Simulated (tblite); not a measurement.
# Geometry relaxation, with input and output: C₄H₁₁OPSi₃ (part 1 of 3)

- system: C₄H₁₁OPSi₃
- method: GFN2-xTB geometry optimisation, gas phase (tblite 0.8.0)

It belongs to a series of runs on one base structure; here: SiH2 inserted into a Si-Si bond.

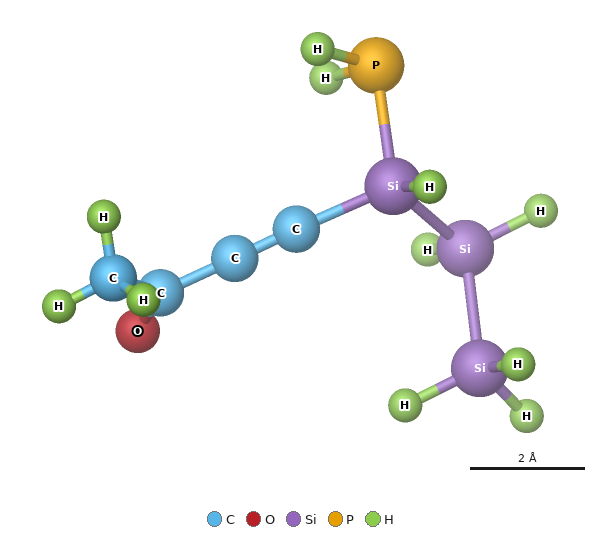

The starting structure (ball-and-stick view, seen at a tilt).

Key numbers

```csv
quantity,value
outcome,converged
total energy,−703.0342 eV
hardware,"1 CPU thread, shared host"
wall time,3.1 s
peak memory,0.18 GiB
```

The input
```
{"job": {"kind": "relax", "xc": "GFN2-xTB", "basis": "xTB"}, "charge": 0, "multiplicity": 1}
C      3.163600     1.147800     2.212500
C      2.776500     0.406500     0.959300
O      3.597400     0.015900     0.135200
C      1.370300     0.141300     0.772400
C      0.202200    -0.097900     0.620900
Si    -1.603900    -0.475700     0.315200
P     -2.094100    -2.221600     1.598000
Si    -1.975300    -0.925400    -1.890800
Si    -1.508700     1.037500    -2.971200
H      4.235000     1.290000     2.248000
H      2.670600     2.130500     2.214200
H      2.846200     0.578600     3.097500
H     -2.443400     0.661300     0.789300
H     -1.482800    -1.754500     2.785700
H     -1.008700    -3.033800     1.222200
H     -1.113000    -2.039000    -2.367900
H     -3.400800    -1.325700    -2.118100
H     -0.108700     1.448700    -2.730100
H     -2.407000     2.121500    -2.463600
H     -1.720600     0.904900    -4.431600
```

The first line tells a small driver script what to run in tblite; the rest is the geometry in Å.

Launched with:
```bash
OMP_NUM_THREADS=1 python <driver script> task.json out
```

The program's output
```
step      E/eV     max force
  0    -702.82552    1.435
  1    -702.84690    2.576
  2    -702.90950    0.706
  3    -702.92251    0.968
  4    -702.93832    0.359
  5    -702.95551    0.298
  6    -702.96630    0.383
  7    -702.97361    0.212
  8    -702.97950    0.200
  9    -702.98528    0.243
 10    -702.98955    0.196
 11    -702.99307    0.167
 12    -702.99648    0.176
 13    -702.99989    0.210
 14    -703.00236    0.173
 15    -703.00377    0.071
 16    -703.00473    0.066
 17    -703.00565    0.108
 18    -703.00669    0.128
 19    -703.00788    0.109
 20    -703.00918    0.100
 21    -703.01041    0.098
 22    -703.01143    0.088
 23    -703.01236    0.074
 24    -703.01339    0.080
 25    -703.01448    0.098
 26    -703.01543    0.067
 27    -703.01609    0.067
 28    -703.01666    0.065
 29    -703.01731    0.078
 30    -703.01800    0.075
 31    -703.01858    0.060
 32    -703.01905    0.054
 33    -703.01955    0.068
 34    -703.02022    0.095
 35    -703.02093    0.081
 36    -703.02148    0.049
 37    -703.02183    0.043
 38    -703.02210    0.051
 39    -703.02235    0.051
 40    -703.02253    0.030
 41    -703.02265    0.029
 42    -703.02275    0.028
 43    -703.02287    0.032
 44    -703.02299    0.029
 45    -703.02310    0.022
 46    -703.02320    0.023
 47    -703.02331    0.026
 48    -703.02343    0.032
 49    -703.02358    0.032
 50    -703.02376    0.034
 51    -703.02402    0.051
 52    -703.02437    0.059
 53    -703.02472    0.043
 54    -703.02495    0.030
 55    -703.02508    0.024
 56    -703.02520    0.027
 57    -703.02537    0.034
 58    -703.02563    0.056
 59    -703.02599    0.076
 60    -703.02638    0.073
 61    -703.02668    0.040
 62    -703.02685    0.027
 63    -703.02697    0.028
 64    -703.02713    0.050
 65    -703.02733    0.059
 66    -703.02757    0.047
 67    -703.02773    0.032
 68    -703.02782    0.023
 69    -703.02788    0.017
 70    -703.02795    0.019
 71    -703.02805    0.026
 72    -703.02818    0.028
 73    -703.02830    0.024
 74    -703.02840    0.027
 75    -703.02850    0.026
 76    -703.02864    0.035
 77    -703.02883    0.052
 78    -703.02905    0.050
 79    -703.02927    0.055
 80    -703.02944    0.027
 81    -703.02957    0.026
 82    -703.02971    0.026
 83    -703.02983    0.023
 84    -703.02996    0.035
 85    -703.03008    0.026
 86    -703.03023    0.038
 87    -703.03038    0.025
 88    -703.03053    0.019
 89    -703.03057    0.013
 90    -703.03062    0.016
 91    -703.03068    0.020
 92    -703.03077    0.027
 93    -703.03088    0.029
 94    -703.03099    0.021
 95    -703.03106    0.013
 96    -703.03110    0.014
 97    -703.03114    0.013
 98    -703.03119    0.013
 99    -703.03124    0.019
100    -703.03130    0.018
101    -703.03135    0.017
102    -703.03140    0.015
103    -703.03146    0.017
104    -703.03150    0.018
105    -703.03156    0.021
106    -703.03160    0.050
107    -703.03166    0.022
108    -703.03172    0.026
109    -703.03185    0.022
110    -703.03197    0.024
111    -703.03213    0.024
112    -703.03223    0.082
113    -703.03237    0.056
114    -703.03252    0.019
115    -703.03267    0.025
116    -703.03287    0.025
117    -703.03296    0.026
118    -703.03303    0.018
119    -703.03308    0.017
120    -703.03316    0.023
121    -703.03327    0.033
122    -703.03340    0.032
123    -703.03350    0.022
124    -703.03356    0.015
125    -703.03363    0.021
126    -703.03371    0.029
127    -703.03381    0.034
128    -703.03390    0.027
129    -703.03392    0.044
130    -703.03400    0.016
131    -703.03403    0.012
132    -703.03409    0.011
133    -703.03412    0.015
134    -703.03417    0.019
135    -703.03421    0.014
136    -703.03424    0.009
```

Trajectory as extended XYZ (Å, eV, eV/Å), 24 of the 137 frames kept, from step=0 to step=136
```
20
Properties=species:S:1:pos:R:3:forces:R:3 step=0 energy=-702.82552
C     3.1636    1.1478    2.2125   -0.4980   0.1250   0.1190
C     2.7765    0.4065    0.9593    0.8380  -0.6710  -0.9520
O     3.5974    0.0159    0.1352   -0.7800   0.4360   0.8030
C     1.3703    0.1413    0.7724    1.1240   0.3710   0.4450
C     0.2022   -0.0979    0.6209   -1.2480   0.0270  -0.2230
Si   -1.6039   -0.4757    0.3152    0.2410   0.2480   0.4610
P    -2.0941   -2.2216    1.5980    0.1550  -0.4230   0.7050
Si   -1.9753   -0.9254   -1.8908   -0.2410  -0.4100  -0.6100
Si   -1.5087    1.0375   -2.9712   -0.0340   0.4810  -0.3850
H     4.2350    1.2900    2.2480    0.1800  -0.0260  -0.0670
H     2.6706    2.1305    2.2142    0.0640  -0.3300   0.1090
H     2.8462    0.5786    3.0975   -0.0150   0.2340  -0.2770
H    -2.4434    0.6613    0.7893    0.3130  -0.1910   0.0780
H    -1.4828   -1.7545    2.7857   -0.1190  -0.2420  -0.5450
H    -1.0087   -3.0338    1.2222   -0.2580   0.3900   0.1680
H    -1.1130   -2.0390   -2.3679   -0.2890   0.1480   0.0990
H    -3.4008   -1.3257   -2.1181    0.4580  -0.0220   0.0840
H    -0.1087    1.4487   -2.7301   -0.3080  -0.0040  -0.0870
H    -2.4070    2.1215   -2.4636    0.3470  -0.3060  -0.2310
H    -1.7206    0.9049   -4.4316    0.0700   0.1650   0.3080
20
Properties=species:S:1:pos:R:3:forces:R:3 step=6 energy=-702.96630
C     3.1570    1.1446    2.2023   -0.0530   0.0380   0.0820
C     2.7892    0.3881    0.9504   -0.2630   0.1700   0.2210
O     3.5961    0.0193    0.1369    0.1390  -0.1560  -0.2490
C     1.3715    0.1533    0.8078    0.0610  -0.0260  -0.0350
C     0.1922   -0.0530    0.6193   -0.1510   0.0340   0.0470
Si   -1.5998   -0.4948    0.3370    0.0160  -0.0680  -0.0030
P    -2.1205   -2.2575    1.6417   -0.0090   0.0640  -0.0120
Si   -1.9753   -0.9200   -1.9230    0.0550  -0.0370   0.1660
Si   -1.5094    1.0514   -2.9970    0.0110  -0.0570  -0.0670
H     4.2327    1.2852    2.2392    0.0630   0.0140  -0.0020
H     2.6596    2.1131    2.2231   -0.0230  -0.0170  -0.0670
H     2.8314    0.5930    3.0815   -0.0280  -0.0570   0.0070
H    -2.4029    0.6480    0.8167    0.1270  -0.0470   0.1290
H    -1.4683   -1.7766    2.7579    0.0430  -0.0140   0.0760
H    -1.0204   -2.9940    1.2451   -0.0010  -0.0230   0.0150
H    -1.1426   -2.0426   -2.3665   -0.0410  -0.0570  -0.0410
H    -3.3679   -1.3446   -2.1138    0.0060  -0.0740  -0.0100
H    -0.1354    1.4568   -2.7427    0.1190   0.0790  -0.0280
H    -2.3776    2.1066   -2.4892   -0.0690   0.1360  -0.0130
H    -1.7148    0.9345   -4.4299   -0.0030   0.0980  -0.2160
20
Properties=species:S:1:pos:R:3:forces:R:3 step=12 energy=-702.99648
C     3.1509    1.1438    2.2040   -0.0500  -0.0050  -0.0220
C     2.7743    0.3917    0.9514   -0.0170  -0.0060   0.0330
O     3.5712    0.0074    0.1301    0.0830  -0.0300  -0.0710
C     1.3614    0.1555    0.8085    0.0610   0.0670   0.0550
C     0.1765   -0.0288    0.6414   -0.0350  -0.0760   0.0020
Si   -1.5938   -0.5122    0.3528   -0.0510  -0.0120  -0.0620
P    -2.1209   -2.2568    1.6663   -0.0350  -0.0290  -0.0020
Si   -1.9625   -0.9227   -1.9108    0.0480   0.1310  -0.1080
Si   -1.5058    1.0568   -3.0319    0.0070  -0.0510   0.0130
H     4.2289    1.2865    2.2398   -0.0410  -0.0080   0.0040
H     2.6470    2.1094    2.2099    0.0090  -0.0160   0.0230
H     2.8199    0.5831    3.0776    0.0100   0.0310  -0.0190
H    -2.3485    0.6310    0.8794   -0.0600   0.0730   0.1030
H    -1.4527   -1.7889    2.7766    0.0490   0.0220   0.0980
H    -1.0298   -2.9952    1.2579    0.0250  -0.0870   0.0040
H    -1.1649   -2.0645   -2.3781    0.0300   0.0000   0.0080
H    -3.3472   -1.3749   -2.1107   -0.0220   0.0020   0.0230
H    -0.1273    1.4807   -2.7676   -0.0540  -0.0110  -0.0690
H    -2.3729    2.1256   -2.5186    0.0170  -0.0260  -0.0610
H    -1.7087    0.9831   -4.4810    0.0260   0.0320   0.0490
20
Properties=species:S:1:pos:R:3:forces:R:3 step=18 energy=-703.00669
C     3.1445    1.1428    2.2005    0.0030  -0.0100  -0.0270
C     2.7716    0.3908    0.9462    0.0030  -0.0430  -0.0080
O     3.5682   -0.0005    0.1246   -0.0860   0.0480   0.0820
C     1.3546    0.1645    0.8135   -0.0140  -0.0370  -0.0440
C     0.1720   -0.0461    0.6505    0.0360  -0.0090  -0.0210
Si   -1.6073   -0.5092    0.3538    0.0430   0.0040   0.0840
P    -2.1134   -2.2606    1.6835    0.0040   0.0000   0.0070
Si   -1.9539   -0.9104   -1.9239   -0.0160   0.0170   0.0410
Si   -1.5033    1.0573   -3.0500    0.0100   0.0660  -0.0280
H     4.2219    1.2861    2.2405   -0.0210   0.0030   0.0040
H     2.6392    2.1072    2.2093    0.0070  -0.0030   0.0020
H     2.8130    0.5834    3.0747    0.0040   0.0060  -0.0290
H    -2.3412    0.6333    0.9321   -0.0120  -0.0340   0.0030
H    -1.4375   -1.7936    2.7976    0.0210  -0.0120  -0.0370
H    -1.0341   -3.0206    1.2697   -0.0130   0.0030   0.0260
H    -1.1622   -2.0629   -2.3783    0.0430   0.0260   0.0110
H    -3.3383   -1.3775   -2.1022   -0.0150   0.0300  -0.0040
H    -0.1275    1.4887   -2.7994   -0.0030  -0.0090  -0.0270
H    -2.3721    2.1289   -2.5475    0.0040  -0.0240  -0.0220
H    -1.6994    1.0090   -4.4983    0.0010  -0.0220  -0.0140
20
Properties=species:S:1:pos:R:3:forces:R:3 step=24 energy=-703.01339
C     3.1350    1.1432    2.1960    0.0000  -0.0030   0.0180
C     2.7625    0.3858    0.9480    0.0430   0.0090  -0.0670
O     3.5612   -0.0013    0.1278    0.0220  -0.0100  -0.0050
C     1.3509    0.1516    0.8083   -0.0300  -0.0200   0.0210
C     0.1718   -0.0690    0.6416   -0.0060   0.0280   0.0260
Si   -1.6131   -0.5137    0.3790   -0.0450  -0.0090  -0.0460
P    -2.1129   -2.2698    1.7035    0.0410  -0.0120   0.0440
Si   -1.9493   -0.8837   -1.9103   -0.0200  -0.0310   0.0130
Si   -1.4984    1.0659   -3.0748   -0.0080  -0.0070   0.0020
H     4.2118    1.2858    2.2366    0.0030   0.0030  -0.0040
H     2.6318    2.1074    2.2095   -0.0190   0.0230  -0.0230
H     2.8038    0.5835    3.0674   -0.0100  -0.0230   0.0520
H    -2.3486    0.6180    0.9800    0.0250  -0.0410  -0.0110
H    -1.4062   -1.8036    2.7974   -0.0170   0.0110   0.0200
H    -1.0424   -3.0425    1.2941   -0.0170  -0.0110  -0.0470
H    -1.1377   -2.0281   -2.3636   -0.0210   0.0580   0.0330
H    -3.3356   -1.3540   -2.0962    0.0530   0.0330  -0.0030
H    -0.1198    1.4935   -2.8425    0.0110   0.0190   0.0000
H    -2.3778    2.1303   -2.5815    0.0100   0.0270  -0.0120
H    -1.6920    1.0113   -4.5235   -0.0150  -0.0440  -0.0100
20
Properties=species:S:1:pos:R:3:forces:R:3 step=30 energy=-703.01800
C     3.1255    1.1403    2.1937   -0.0190   0.0070   0.0070
C     2.7592    0.3805    0.9423   -0.0320  -0.0040   0.0680
O     3.5639   -0.0015    0.1271    0.0220  -0.0190  -0.0580
C     1.3467    0.1353    0.8072    0.0460   0.0200   0.0000
C     0.1645   -0.0739    0.6477   -0.0080  -0.0030   0.0210
Si   -1.6210   -0.5270    0.3916    0.0340  -0.0100   0.0200
P    -2.1035   -2.2801    1.7290   -0.0320  -0.0010  -0.0180
Si   -1.9479   -0.8573   -1.8969    0.0320   0.0400  -0.0270
Si   -1.4952    1.0741   -3.0932    0.0000  -0.0260   0.0090
H     4.2020    1.2875    2.2347   -0.0080  -0.0030  -0.0010
H     2.6204    2.1049    2.2005   -0.0100  -0.0130  -0.0090
H     2.7952    0.5830    3.0694   -0.0020   0.0060  -0.0180
H    -2.3482    0.5927    1.0116   -0.0310   0.0370   0.0130
H    -1.3832   -1.8060    2.8107    0.0320  -0.0250  -0.0010
H    -1.0527   -3.0639    1.2903    0.0130   0.0080   0.0070
H    -1.1205   -1.9876   -2.3405    0.0080  -0.0290  -0.0050
H    -3.3261   -1.3262   -2.0968   -0.0380  -0.0130  -0.0140
H    -0.1151    1.5050   -2.8753    0.0030   0.0180  -0.0010
H    -2.3742    2.1440   -2.6151    0.0020   0.0470  -0.0130
H    -1.6948    0.9867   -4.5411   -0.0120  -0.0370   0.0200
20
Properties=species:S:1:pos:R:3:forces:R:3 step=35 energy=-703.02093
C     3.1196    1.1380    2.1923    0.0050  -0.0120  -0.0170
C     2.7609    0.3725    0.9434    0.0280   0.0040  -0.0760
O     3.5643   -0.0021    0.1211   -0.0260   0.0090   0.0590
C     1.3500    0.1290    0.8083   -0.0470  -0.0200   0.0150
C     0.1644   -0.0750    0.6656    0.0100  -0.0040   0.0050
Si   -1.6200   -0.5306    0.4050   -0.0310   0.0480  -0.0040
P    -2.1013   -2.2866    1.7407    0.0280   0.0130  -0.0110
Si   -1.9435   -0.8397   -1.8929   -0.0190  -0.0410   0.0540
Si   -1.4936    1.0824   -3.0985   -0.0010   0.0360   0.0100
H     4.1955    1.2889    2.2346   -0.0160   0.0180   0.0190
H     2.6050    2.0973    2.1895    0.0170   0.0110  -0.0060
H     2.7858    0.5854    3.0685    0.0070  -0.0160   0.0080
H    -2.3577    0.5861    1.0283    0.0150  -0.0110  -0.0120
H    -1.3602   -1.8210    2.8145    0.0010  -0.0300  -0.0200
H    -1.0570   -3.0719    1.2864   -0.0070   0.0040   0.0040
H    -1.1088   -1.9717   -2.3268   -0.0230   0.0010  -0.0090
H    -3.3257   -1.3089   -2.1037    0.0490   0.0070   0.0060
H    -0.1125    1.5206   -2.8940   -0.0160   0.0020  -0.0140
H    -2.3657    2.1722   -2.6443    0.0230  -0.0110  -0.0280
H    -1.7049    0.9459   -4.5411    0.0000  -0.0050   0.0150
20
Properties=species:S:1:pos:R:3:forces:R:3 step=41 energy=-703.02265
C     3.1144    1.1363    2.1889    0.0050   0.0120   0.0100
C     2.7590    0.3694    0.9399    0.0110  -0.0060   0.0070
O     3.5646   -0.0052    0.1212   -0.0150  -0.0070  -0.0010
C     1.3476    0.1216    0.8114    0.0050  -0.0040  -0.0060
C     0.1605   -0.0777    0.6769    0.0100   0.0100  -0.0050
Si   -1.6242   -0.5254    0.4150   -0.0050   0.0050   0.0110
P    -2.0960   -2.2876    1.7439    0.0020  -0.0170   0.0090
Si   -1.9387   -0.8305   -1.8805   -0.0030  -0.0070  -0.0050
Si   -1.4926    1.0869   -3.0994    0.0040   0.0000   0.0000
H     4.1885    1.2941    2.2391    0.0110  -0.0040  -0.0110
H     2.5996    2.0951    2.1822   -0.0100   0.0160   0.0080
H     2.7815    0.5833    3.0653   -0.0090  -0.0060   0.0030
H    -2.3624    0.5855    1.0420   -0.0050   0.0180   0.0040
H    -1.3421   -1.8387    2.8143   -0.0020  -0.0020  -0.0020
H    -1.0599   -3.0782    1.2832   -0.0020  -0.0010  -0.0290
H    -1.1084   -1.9628   -2.3209   -0.0060   0.0020   0.0010
H    -3.3164   -1.2993   -2.1052    0.0030  -0.0010   0.0150
H    -0.1128    1.5321   -2.9119    0.0110  -0.0020  -0.0040
H    -2.3571    2.1905   -2.6712   -0.0070  -0.0030  -0.0010
H    -1.7101    0.9212   -4.5373    0.0010  -0.0030  -0.0040
20
Properties=species:S:1:pos:R:3:forces:R:3 step=47 energy=-703.02331
C     3.1133    1.1389    2.1888   -0.0090  -0.0040  -0.0030
C     2.7587    0.3681    0.9409   -0.0190  -0.0010   0.0180
O     3.5631   -0.0104    0.1235    0.0200  -0.0050  -0.0090
C     1.3475    0.1179    0.8131    0.0030   0.0210   0.0030
C     0.1594   -0.0740    0.6779   -0.0150  -0.0030   0.0060
Si   -1.6277   -0.5202    0.4236    0.0090  -0.0100  -0.0060
P    -2.0935   -2.2929    1.7440   -0.0050   0.0180  -0.0160
Si   -1.9371   -0.8270   -1.8733    0.0060   0.0140  -0.0090
Si   -1.4899    1.0878   -3.0994   -0.0020  -0.0250  -0.0030
H     4.1879    1.2959    2.2377   -0.0080  -0.0010   0.0000
H     2.5972    2.0977    2.1842    0.0050  -0.0100  -0.0030
H     2.7783    0.5829    3.0632    0.0110   0.0110   0.0010
H    -2.3647    0.5938    1.0476    0.0020   0.0000   0.0090
H    -1.3350   -1.8484    2.8130    0.0110  -0.0170  -0.0070
H    -1.0613   -3.0793    1.2655   -0.0010   0.0110  -0.0070
H    -1.1116   -1.9609   -2.3188    0.0030   0.0040   0.0110
H    -3.3134   -1.2977   -2.0972   -0.0170   0.0010   0.0100
H    -0.1091    1.5343   -2.9202    0.0030  -0.0020   0.0010
H    -2.3562    2.1938   -2.6816   -0.0040   0.0000   0.0070
H    -1.7109    0.9102   -4.5355    0.0040  -0.0020  -0.0040
20
Properties=species:S:1:pos:R:3:forces:R:3 step=53 energy=-703.02472
C     3.1088    1.1412    2.1889    0.0220   0.0030   0.0120
C     2.7550    0.3640    0.9459    0.0210   0.0210  -0.0230
O     3.5623   -0.0240    0.1346   -0.0350  -0.0020   0.0250
C     1.3429    0.1269    0.8162   -0.0050  -0.0210  -0.0120
C     0.1540   -0.0649    0.6883    0.0180   0.0140   0.0070
Si   -1.6323   -0.5062    0.4354   -0.0100   0.0370  -0.0120
P    -2.0902   -2.2943    1.7315    0.0030  -0.0210   0.0040
Si   -1.9387   -0.8161   -1.8608   -0.0180  -0.0070   0.0150
Si   -1.4838    1.0816   -3.1054   -0.0050   0.0280  -0.0120
H     4.1830    1.2983    2.2328    0.0200   0.0120   0.0120
H     2.5923    2.0993    2.1837   -0.0030   0.0000  -0.0140
H     2.7793    0.5896    3.0673   -0.0020  -0.0090   0.0150
H    -2.3644    0.6074    1.0671    0.0010  -0.0150   0.0050
H    -1.3085   -1.8888    2.7994    0.0040   0.0060  -0.0110
H    -1.0689   -3.0686    1.2122   -0.0110  -0.0130  -0.0050
H    -1.1142   -1.9521   -2.3010    0.0010  -0.0130   0.0100
H    -3.3188   -1.2886   -2.0644    0.0030   0.0090  -0.0120
H    -0.1013    1.5329   -2.9378   -0.0310  -0.0150   0.0040
H    -2.3538    2.1911   -2.6985    0.0220  -0.0190  -0.0070
H    -1.7079    0.8819   -4.5385    0.0050   0.0050   0.0000
20
Properties=species:S:1:pos:R:3:forces:R:3 step=59 energy=-703.02599
C     3.1112    1.1446    2.1919   -0.0010   0.0090  -0.0090
C     2.7544    0.3652    0.9505    0.0210  -0.0690   0.0240
O     3.5588   -0.0389    0.1449    0.0140   0.0200  -0.0060
C     1.3419    0.1302    0.8202   -0.0060   0.0310   0.0150
C     0.1505   -0.0496    0.6993    0.0000   0.0010  -0.0010
Si   -1.6365   -0.4883    0.4462   -0.0050  -0.0200   0.0100
P    -2.0863   -2.2998    1.7198    0.0190   0.0250  -0.0120
Si   -1.9436   -0.8057   -1.8486   -0.0120  -0.0270  -0.0030
Si   -1.4842    1.0749   -3.1169   -0.0050  -0.0130   0.0130
H     4.1850    1.3075    2.2371   -0.0030  -0.0050  -0.0050
H     2.5894    2.0992    2.1784   -0.0010   0.0280   0.0180
H     2.7825    0.5954    3.0732    0.0050   0.0050  -0.0150
H    -2.3689    0.6145    1.0936   -0.0050  -0.0060   0.0070
H    -1.2806   -1.9199    2.7796   -0.0010   0.0000  -0.0160
H    -1.0812   -3.0707    1.1648   -0.0110  -0.0100  -0.0010
H    -1.1178   -1.9482   -2.2759   -0.0230   0.0080   0.0150
H    -3.3260   -1.2754   -2.0472    0.0160   0.0060  -0.0130
H    -0.1044    1.5256   -2.9502    0.0250  -0.0050   0.0060
H    -2.3456    2.1898   -2.7168   -0.0190   0.0180  -0.0050
H    -1.7038    0.8602   -4.5469   -0.0070   0.0050  -0.0220
```

Hardware: one thread of Arm Neoverse N1. The machine was shared with other jobs.
